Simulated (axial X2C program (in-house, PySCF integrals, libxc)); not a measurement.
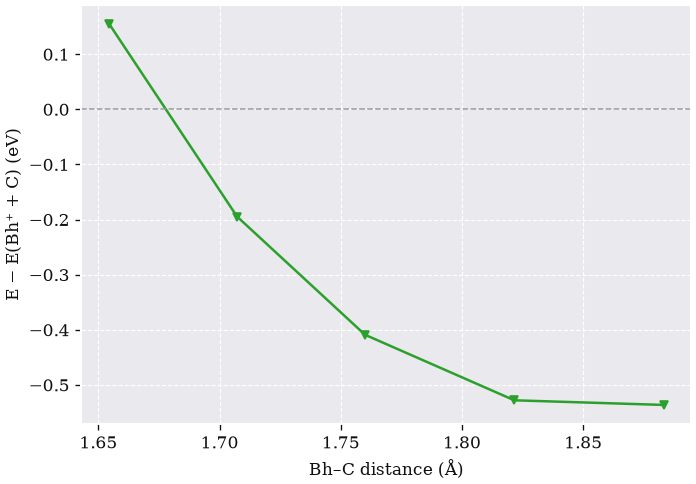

Energy at 5 bond lengths, for one set of occupations held fixed; the line joins the points. The lowest point is at 1.88 Å, the end of the range, so no minimum is bracketed. The lowest point lies 0.54 eV below Bh⁺ + C.

## Relativistic diatomic calculation for BhC⁺

System: BhC⁺, single determinant with Ω = 2.
Method: HF, two-component X2C with atomic mean-field Coulomb and Gaunt terms, Bh dyall-cv3z, C dyall-v3z (cores contracted) (axial X2C program (in-house, PySCF integrals, libxc)).

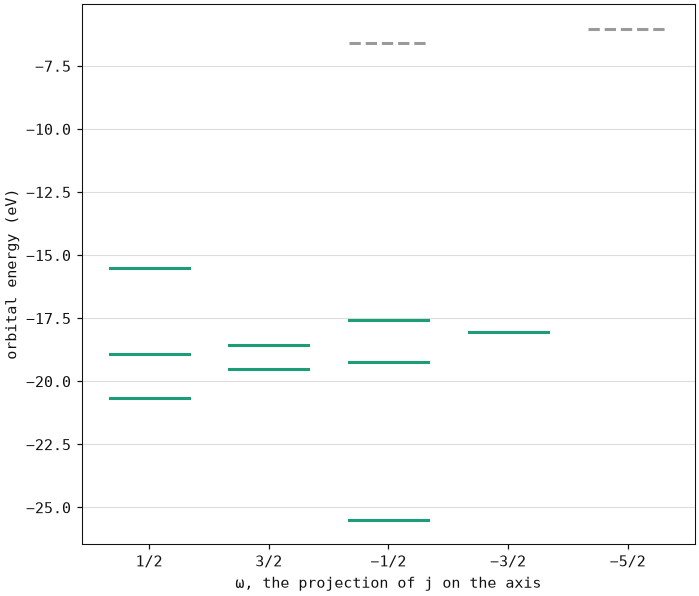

Orbital energies near the frontier at 1.76 Å, filled (solid) and empty (dashed). The highest filled spinor (1/2; 56 % Bh s, 20 % Bh d) lies at −15.51 eV, the lowest empty one (−1/2; 48 % Bh p, 16 % C p) at −6.59 eV.

These pictures come from the run below.

The input:
```
{"zs": [107, 6], "q": 1, "bas": ["dyall-cv3z", "dyall-v3z"], "levels": ["PBE0", "HF", "BP86"], "cc": true, "r0": 1.95, "thr": -1.0, "nmax": 90, "npts": 10, "nst": 2, "ntry": 6}
```

The line is the task of a batch: nuclear charges, charge, bases, the levels to run, a first guess of the distance and further settings. This report covers HF with spin-orbit coupling. The log is that of the reference distance 1.76 Å.

Launched within a batch (the task file carries these settings):
```bash
python <driver script> task.json out
```

The program's output:
```
two-component X2C + atomic mean field  HF
basis functions 263  fitting functions 1197  grid points 5075
iter        total energy     max residual
   1     -41735.672043672     1.77e+00
   2     -41735.726628690     1.47e-02
   3     -41735.731036085     1.24e-02
   4     -41735.733905395     1.42e-02
   5     -41735.735898408     1.02e-02
   6     -41735.738618136     9.63e-03
   7     -41735.744952386     5.67e-03
   8     -41735.747254286     2.09e-03
   9     -41735.747703888     1.34e-03
  10     -41735.748025588     1.15e-03
  11     -41735.748256156     9.91e-04
  12     -41735.748613467     7.41e-04
  13     -41735.748760355     7.07e-04
  14     -41735.748898147     2.96e-04
  15     -41735.748913451     2.75e-04
  16     -41735.748922375     1.50e-04
  17     -41735.748925331     1.09e-04
  18     -41735.748926220     5.54e-05
  19     -41735.748926864     3.37e-05
  20     -41735.748927049     1.43e-05
  21     -41735.748927063     9.24e-06
  22     -41735.748927076     4.19e-06
  23     -41735.748927078     2.59e-06
converged
one-electron -56569.31254990  Coulomb 15340.85223115  exact exchange -647.56530127  xc functional 0.00000000  nuclear repulsion 193.02941444  atomic mean-field constant -52.75272149
correlated 10  virtual 314  natural virtual 90  E(MP2) -0.244800263  MP2 remainder -0.013384651
iter   CCSD correlation   residual
   1     -0.235487238   1.69e-01
   2     -0.248641736   1.06e-01
   3     -0.263591908   7.42e-02
   4     -0.268295988   3.52e-02
   5     -0.270633062   1.82e-02
   6     -0.271316951   9.50e-03
   7     -0.271431267   4.42e-03
   8     -0.271483510   2.08e-03
   9     -0.271456709   1.13e-03
  10     -0.271468198   6.64e-04
  11     -0.271454086   3.65e-04
  12     -0.271459456   2.13e-04
  13     -0.271458458   1.24e-04
  14     -0.271462892   7.38e-05
  15     -0.271465970   4.09e-05
  16     -0.271468206   2.33e-05
  17     -0.271469325   1.12e-05
  18     -0.271469715   5.83e-06
  19     -0.271469858   3.28e-06
  20     -0.271469990   1.87e-06
  21     -0.271469980   9.75e-07
(T) -0.017173562931455978  T1 0.1325  D1 0.2629  max T2 0.126
```

The points of the curve:

| R (Å) | E (hartree) | dipole (D; origin at the first atom, positive when the second is positive) | highest filled (eV) | lowest empty (eV) |
| --- | --- | --- | --- | --- |
| 1.654 | −41735.728189 | −0.52 | −15.59 | −6.61 |
| 1.707 | −41735.741043 | −0.39 | −15.55 | −6.59 |
| 1.760 | −41735.748927 | −0.28 | −15.51 | −6.59 |
| 1.822 | −41735.753296 | −0.20 | −15.49 | −6.61 |
| 1.883 | −41735.753605 | −0.15 | −15.49 | −6.65 |

Key numbers:

- outcome: converged
- hardware: 1 thread of Arm Neoverse V1, 24 GiB of memory available, shared host
- wall time: 11 s

Notes:

Hartree–Fock lacks correlation, so it usually binds too weakly. To bear in mind: 5 of the 10 points asked for were kept.
